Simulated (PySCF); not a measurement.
```json
{"atom": "C", "x (Å)": "-1.7455", "y (Å)": "0.8151", "z (Å)": "-0.0443"}
{"atom": "C", "x (Å)": "-1.5045", "y (Å)": "-0.5967", "z (Å)": "-0.4437"}
{"atom": "C", "x (Å)": "-0.3845", "y (Å)": "-1.2759", "z (Å)": "-0.2338"}
{"atom": "Ge", "x (Å)": "1.2330", "y (Å)": "-0.5856", "z (Å)": "0.6564"}
{"atom": "Cl", "x (Å)": "2.6746", "y (Å)": "-2.1353", "z (Å)": "0.6136"}
{"atom": "C", "x (Å)": "2.1164", "y (Å)": "0.9931", "z (Å)": "-0.2648"}
{"atom": "O", "x (Å)": "1.8140", "y (Å)": "2.1337", "z (Å)": "-0.0712"}
{"atom": "H", "x (Å)": "-2.5893", "y (Å)": "0.8692", "z (Å)": "0.6431"}
{"atom": "H", "x (Å)": "-0.8669", "y (Å)": "1.2442", "z (Å)": "0.4343"}
{"atom": "H", "x (Å)": "-1.9984", "y (Å)": "1.4121", "z (Å)": "-0.9199"}
{"atom": "H", "x (Å)": "-2.3354", "y (Å)": "-1.0809", "z (Å)": "-0.9473"}
{"atom": "H", "x (Å)": "-0.3085", "y (Å)": "-2.3000", "z (Å)": "-0.5762"}
{"atom": "H", "x (Å)": "0.9745", "y (Å)": "-0.2300", "z (Å)": "2.1191"}
{"atom": "H", "x (Å)": "2.9197", "y (Å)": "0.7365", "z (Å)": "-0.9875"}
```

Geometry: GFN2-xTB.

Method: PBE0/def2-SVPD, SCF density, gas phase (PySCF).

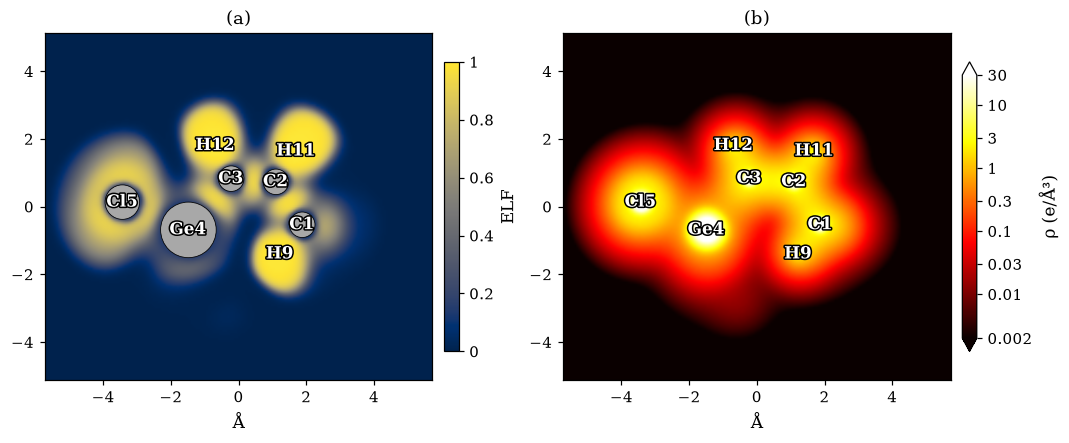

C$_{4}$H$_{7}$ClGeO. (a) ELF; (b) electron density on the plane of atoms C2, C3 and H12. Grey discs cover the atomic cores in the ELF map.

### Read the bonding off the picture.

Atoms in the plane: C, Ge, Cl and H.
C–C (1.33 Å): ρ is about 2.3 e/Å³ halfway; the ELF peaks at about 0.90 between the atoms: a multiple bond.
C–Ge (1.97 Å): ρ at the midpoint is about 0.86 e/Å³; the ELF peaks at about 0.95 in the valence shell of C, 0.7 Å from its nucleus, and is about 0.70 at the midpoint.
Ge–Cl (2.12 Å): ρ is about 0.78 e/Å³ halfway; the ELF peaks at about 0.85 in the valence shell of Cl, 0.8 Å from its nucleus, and is about 0.65 at the midpoint.
C–H (1.08 Å): the density is about 2 e/Å³ at the midpoint; the ELF climbs to about 1 towards the hydrogen, as it does in any bond to H; a covalent bond by its length.
C–C (1.49 Å): the density is about 1.8 e/Å³ at the midpoint; the ELF peaks at about 0.95 between the atoms, as expected for a shared electron pair.
The ELF also peaks beside Cl5, away from the bonds: lone-pair regions.

Timing: the TDDFT PBE0/def2-SVPD run behind this (14 atoms in its input) took 52 s (wall time) on one thread of Arm Neoverse V2, with a peak memory of 0.87 GiB. The host was shared, so the time is rough.
